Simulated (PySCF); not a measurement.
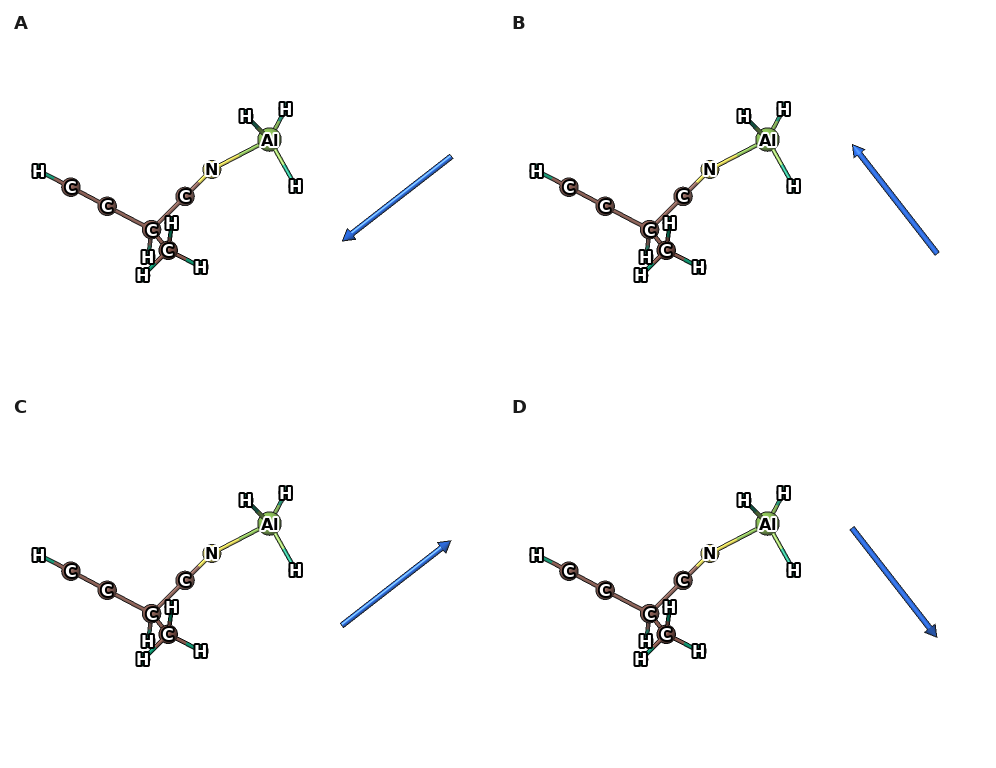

The same molecule four times, each with an arrow. Computed geometry: GFN2-xTB optimisation. No frequency run is at hand to confirm it as a minimum. Method: ωB97X-D/def2-SVPD, gas phase (PySCF 2.14.0).

Question: Which arrow points along the dipole moment, from the negative to the positive end?

Answer: A. The dipole moment is 7.73 D.

The geometry is semi-empirical. Around Al such bond lengths and angles can be off by a tenth of an ångström or more and by several degrees, and values that hang on the shape move with them.

The TDDFT wB97X-D/def2-SVPD run behind this (15 atoms in its input) took 72 s of wall time on one thread of Arm Neoverse N1, with a peak memory of 0.89 GiB. The host was shared with other jobs, which can slow a run.
